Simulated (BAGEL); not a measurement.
# C2H3FSSi (SMILES FC1=C(S)[SiH2]1) at HF/STO-3G (density fitting with qzvpp-jkfit)

Aim: the vertical ionisation energy of C2H3FSSi at HF/STO-3G (density fitting with qzvpp-jkfit), from 2 runs. 

The calculation is run with BAGEL 1.2.2.

**1. The structure to begin with**

C2H3FSSi: 8 atoms, total charge 0, spin state singlet. As SMILES, `FC1=C(S)[SiH2]1`. Geometry: relaxed at PBE0-D4/def2-TZVP. This is one conformer, not always the lowest.

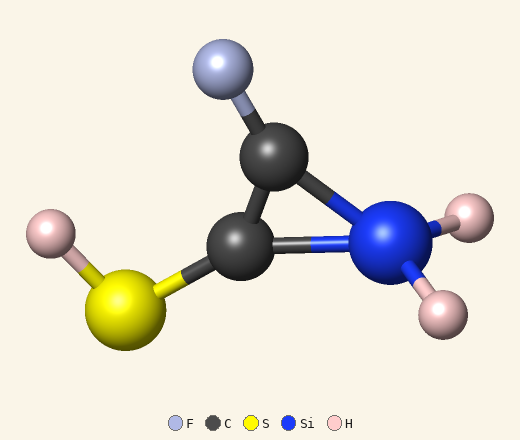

The structure, seen from a chosen angle (fluorine light blue, carbon dark grey, sulfur yellow, silicon blue, hydrogen pink).

**2. The energy at HF/STO-3G (density fitting with qzvpp-jkfit)**

input.json

```json
{ "bagel" : [

{
  "title" : "molecule",
  "basis" : "sto-3g",
  "df_basis" : "qzvpp-jkfit",
  "angstrom" : "true",
  "geometry" : [
    { "atom" : "F", "xyz" : [    1.510900,    1.594300,    0.025500 ] },
    { "atom" : "C", "xyz" : [    0.798700,    0.479100,    0.022400 ] },
    { "atom" : "C", "xyz" : [   -0.501900,    0.209500,   -0.044700 ] },
    { "atom" : "S", "xyz" : [   -2.043600,    0.954600,   -0.161500 ] },
    { "atom" : "Si", "xyz" : [    0.547400,   -1.289800,    0.069300 ] },
    { "atom" : "H", "xyz" : [   -1.625000,    2.234000,   -0.181400 ] },
    { "atom" : "H", "xyz" : [    0.774400,   -2.161700,   -1.109900 ] },
    { "atom" : "H", "xyz" : [    0.631000,   -2.076900,    1.324600 ] }
  ]
},
{
  "title" : "hf"
},
{
  "title" : "print",
  "file" : "orbitals.molden",
  "orbitals" : "true"
}

]}
```

Started as:

```sh
$ BAGEL_NUM_THREADS=1 BAGEL input.json > input.out
```

The program printed:

```text
* using 1 threads per process

  ===============================================================
  ===============================================================

  *** Geometry ***

  { "atom" : "F", "xyz" : [      2.855187,      3.012790,      0.048188 ] },
  { "atom" : "C", "xyz" : [      1.509324,      0.905368,      0.042330 ] },
  { "atom" : "C", "xyz" : [     -0.948454,      0.395898,     -0.084471 ] },
  { "atom" : "S", "xyz" : [     -3.861844,      1.803933,     -0.305191 ] },
  { "atom" : "Si", "xyz" : [      1.034436,     -2.437369,      0.130958 ] },
  { "atom" : "H", "xyz" : [     -3.070805,      4.221648,     -0.342796 ] },
  { "atom" : "H", "xyz" : [      1.463404,     -4.085021,     -2.097407 ] },
  { "atom" : "H", "xyz" : [      1.192417,     -3.924772,      2.503131 ] },

  Number of auxiliary basis functions:      537

  Since a DF basis is specified, we compute 2- and 3-index integrals:
    o Being stored without compression. Storage requirement is 0.006 GB

  Number of basis functions:       36
  Number of electrons      :       54

    * METHOD: MOLECULE                             0.36

  *** RHF ***

  === Nuclear Repulsion ===
   254.5310129507

      * DIIS with orbital gradients will be used.

  === RHF iteration (sto-3g) ===
      0       -853.19380122          0.01073766           0.06
      1       -853.25621078          0.00306576           0.05
      2       -853.26163115          0.00109144           0.05
      3       -853.26252195          0.00035443           0.04
      4       -853.26259298          0.00011900           0.04
      5       -853.26260233          0.00003688           0.04
      6       -853.26260340          0.00001136           0.04
      7       -853.26260355          0.00000480           0.04
      8       -853.26260358          0.00000148           0.04
      9       -853.26260358          0.00000035           0.04
     10       -853.26260358          0.00000017           0.04
     11       -853.26260358          0.00000004           0.04
     12       -853.26260358          0.00000001           0.04
     13       -853.26260358          0.00000000           0.04
    * SCF iteration converged.

    * Permanent dipole moment:
           (   -0.099387,     0.391381,    -0.019513) a.u.

    * METHOD: HF                                   0.79

    * METHOD: PRINT                                0.00

  ===============================================================
```

Run time: 1.4 s. Hardware: 1 thread of Intel Xeon Platinum 8259CL at 2.50GHz (Skylake/Cascade Lake), shared host; peak memory 0.08 GiB.

**3. The doublet cation, same level**

job.json

```json
{ "bagel": [

{
  "title": "molecule",
  "basis": "sto-3g",
  "df_basis": "qzvpp-jkfit",
  "angstrom": true,
  "geometry": [
    { "atom": "F", "xyz": [    1.510900,    1.594300,    0.025500 ] },
    { "atom": "C", "xyz": [    0.798700,    0.479100,    0.022400 ] },
    { "atom": "C", "xyz": [   -0.501900,    0.209500,   -0.044700 ] },
    { "atom": "S", "xyz": [   -2.043600,    0.954600,   -0.161500 ] },
    { "atom": "Si", "xyz": [    0.547400,   -1.289800,    0.069300 ] },
    { "atom": "H", "xyz": [   -1.625000,    2.234000,   -0.181400 ] },
    { "atom": "H", "xyz": [    0.774400,   -2.161700,   -1.109900 ] },
    { "atom": "H", "xyz": [    0.631000,   -2.076900,    1.324600 ] }
  ]
},
{ "title": "uhf", "charge": 1, "nopen": 1 },
{ "title": "print", "file": "orbitals.molden", "orbitals": true }

]}
```

Started as:

```sh
$ BAGEL_NUM_THREADS=1 BAGEL job.json > job.out
```

The program printed:

```text
* using 1 threads per process

  ===============================================================
  ===============================================================

  *** Geometry ***

  { "atom" : "F", "xyz" : [      2.855187,      3.012790,      0.048188 ] },
  { "atom" : "C", "xyz" : [      1.509324,      0.905368,      0.042330 ] },
  { "atom" : "C", "xyz" : [     -0.948454,      0.395898,     -0.084471 ] },
  { "atom" : "S", "xyz" : [     -3.861844,      1.803933,     -0.305191 ] },
  { "atom" : "Si", "xyz" : [      1.034436,     -2.437369,      0.130958 ] },
  { "atom" : "H", "xyz" : [     -3.070805,      4.221648,     -0.342796 ] },
  { "atom" : "H", "xyz" : [      1.463404,     -4.085021,     -2.097407 ] },
  { "atom" : "H", "xyz" : [      1.192417,     -3.924772,      2.503131 ] },

  Number of auxiliary basis functions:      537

  Since a DF basis is specified, we compute 2- and 3-index integrals:
    o Being stored without compression. Storage requirement is 0.006 GB

  Number of basis functions:       36
  Number of electrons      :       54

    * METHOD: MOLECULE                             0.36

  *** Open-shell HF ***

  === Nuclear Repulsion ===
   254.5310129507

      * DIIS with orbital gradients will be used.

  === UHF iteration (sto-3g) ===
      0       -852.96649176          0.02841381           0.08
      1       -853.04836438          0.01386964           0.07
      2       -853.06515319          0.00686897           0.08
      3       -853.07040713          0.00115095           0.07
      4       -853.07137025          0.00075468           0.08
      5       -853.07197990          0.00066604           0.09
      6       -853.07295873          0.00055711           0.10
      7       -853.07415707          0.00029446           0.08
      8       -853.07432009          0.00015907           0.08
      9       -853.07437505          0.00005751           0.08
     10       -853.07438353          0.00003506           0.10
     11       -853.07438556          0.00001523           0.07
     12       -853.07438624          0.00000814           0.07
     13       -853.07438642          0.00000129           0.08
     14       -853.07438643          0.00000064           0.08
     15       -853.07438643          0.00000035           0.07
     16       -853.07438643          0.00000024           0.08
     17       -853.07438643          0.00000008           0.08
     18       -853.07438643          0.00000004           0.08
     19       -853.07438643          0.00000003           0.08
     20       -853.07438643          0.00000002           0.08
     21       -853.07438643          0.00000001           0.08
    * SCF iteration converged.

    * S^2 (UHF) is 0.8567

    * Permanent dipole moment:
           (    1.010874,    -0.022672,     0.060306) a.u.

    * METHOD: UHF                                  1.89

    * METHOD: PRINT                                0.00

  ===============================================================
```

Wall time 2.5 s (1 thread of Intel Xeon Platinum 8259CL at 2.50GHz (Skylake/Cascade Lake), shared host); peak memory 0.08 GiB.

**4. What came out**

Level: HF/STO-3G (density fitting with qzvpp-jkfit).

```
                                          quantity          value
                    singlet C2H3FSSi: total energy  -853.26260 Eh
                   singlet C2H3FSSi: dipole moment         1.03 D
                     singlet C2H3FSSi: HOMO energy       -5.95 eV
                     singlet C2H3FSSi: LUMO energy        9.61 eV
                   singlet C2H3FSSi: HOMO–LUMO gap       15.56 eV
                      doublet cation: total energy  -853.07439 Eh
                              doublet cation: ⟨S²⟩          0.857
vertical ionisation energy (to the doublet cation)       5.122 eV
```

What this shows: Removing an electron at fixed nuclei costs 5.12 eV (494 kJ/mol). The negative HOMO energy of the first species, 5.95 eV, lies 0.83 eV above that difference. In a minimal basis such a difference can be off by several eV, whatever the method. ⟨S²⟩ (doublet cation) is 0.86 where a pure doublet has 0.75: the reference is spin-contaminated.
